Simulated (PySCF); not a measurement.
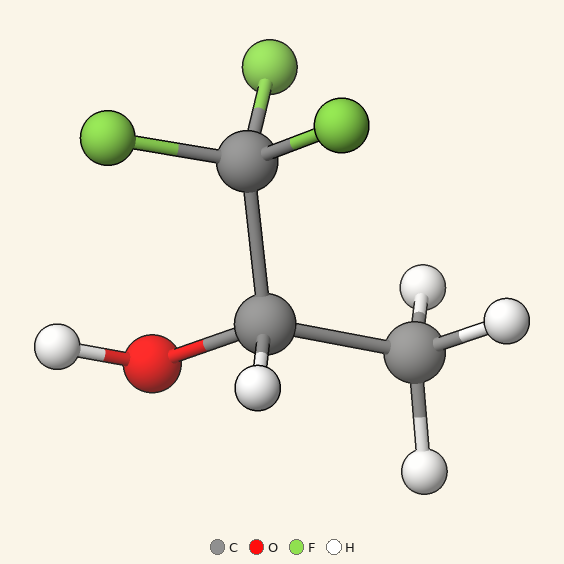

The computed structure is the end point of a PBE0-D3(BJ)/def2-SVP optimisation. No frequency run is at hand to confirm it as a minimum.

Draw it as a skeletal formula.

SMILES: C[C@H](O)C(F)(F)F

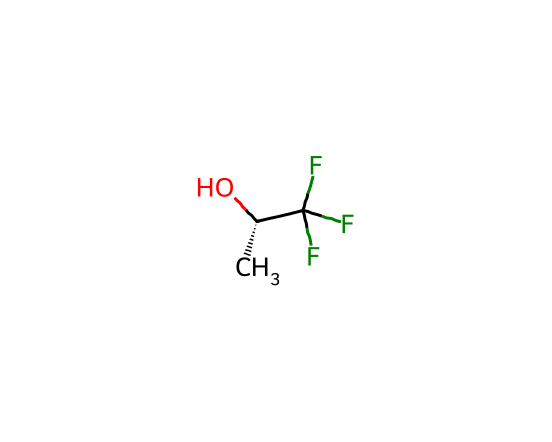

The PBE0-D3(BJ)/def2-SVP geometry optimisation behind this (12 atoms in its input) took 40 s on one thread (processor not recorded).
